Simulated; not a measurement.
**Single-point calculation of NiSe2**

- system: NiSe2 (R3m, 3 atoms in the cell)
- method: DFT, pw91, plane waves, PAW

The structure was built on a prototype by a generator. The geometry comes from this level: r2scan-rvv10.

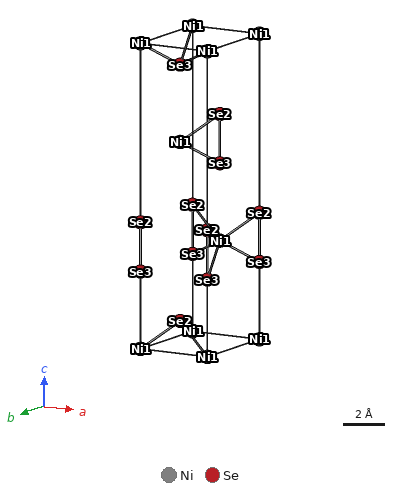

Fig. 1: The structure (ball-and-stick view of the cell 3 times as large as that of the calculation, set on its symmetry axes, seen at an oblique angle; atoms are numbered from 1 in the order of the input). Near neighbours in the crystal (not all of them lie inside the picture): Ni has 6 Se at 2.39 to 2.40 Å; Se has 3 Ni at 2.39 to 2.40 Å and 1 Se at 2.62 Å.

**The input**
```yaml
crystal:
  lattice:
    - [1.7376013494, 1.0032046068, 5.427963696]
    - [-1.7376013494, 1.0032046068, 5.427963696]
    - [0.0, -2.0064092136, 5.427963696]
  atoms:
    - { symbol: Ni, position: [-0.0002246, -0.0002246, -0.0002246] }
    - { symbol: Se, position: [0.4139709119, 0.4139709119, 0.4139709119] }
    - { symbol: Se, position: [0.2529203547, 0.2529203547, 0.2529203547] }
kpoints:
  mp_grid: { grid: [6, 6, 6] }
hamiltonian:
  xc: pw91
scf:
  occupations: { method: fermi_dirac, width: 0.02 }
  n_extra_bands: 4
output:
  forces: true
  stress: true
  eigenvalues: true
```

Hardware: 4 CPU threads, shared host.

Command:
```bash
dft run input.yaml --threads 4 --pin off --max-ram 3686MiB --backend cpu --events-out ev --progress --plain --runs-dir out
```

**The program's output**
```
Error: YAML parse error: error: line 13 column 7: hamiltonian.xc: unknown variant `pw91`, expected one of `lda`, `lda-pw`, `pw92`, `pbe`, `pbesol`, `rpbe`, `revpbe`, `blyp`, `pbe0`, `revpbe0`, `b3lyp`, `b3lyp5`, `hse06`, `wpbeh`, `hiss`, `lc_wpbe`, `cam_b3lyp`, `hf`, `r2scan`, `r2scanh`, `r2scan0`, `r2scan50`
  --> <input>:13:7
   |
11 |   mp_grid: { grid: [6, 6, 6] }
12 | hamiltonian:
13 |   xc: pw91
   |       ^ hamiltonian.xc: unknown variant `pw91`, expected one of `lda`, `lda-pw`, `pw92`, `pbe`, `pbesol`, `rpbe`, `revpbe`, `blyp`, `pbe0`, `revpbe0`, `b3lyp`, `b3lyp5`, `hse06`, `wpbeh`, `hiss`, `lc_wpbe`, `cam_b3lyp`, `hf`, `r2scan`, `r2scanh`, `r2scan0`, `r2scan50`
14 | scf:
15 |   occupations: { method: fermi_dirac, width: 0.02 }
   |
```

**Outcome**

| quantity | value |
| --- | --- |
| outcome | refused by the program |
| space group (tolerance 0.01 Å) | R3m (160) |

Some settings of this run were drawn to be unusual or wrong. The program refused the input: “YAML parse error: error: line 13 column 7: hamiltonian.xc: unknown variant `pw91`, expected one of `lda`, `lda-pw`, `pw92`, `pbe`, `pbesol`, `rpbe`, `revpbe`, `blyp`, `pbe0`, `revpbe0`, `b3lyp`, `b3lyp5`, `hse06`, `wpbeh`, `hiss`, `lc_wpbe`, `cam_b3lyp`, `hf`, `r2scan`, `r2scanh`, `r2scan0`, `r2scan50` --> …”

Time and hardware: the run behind this (3 atoms in its input) lasted 0.02 s of wall time on 4 threads (processor not recorded). The program was a development build.
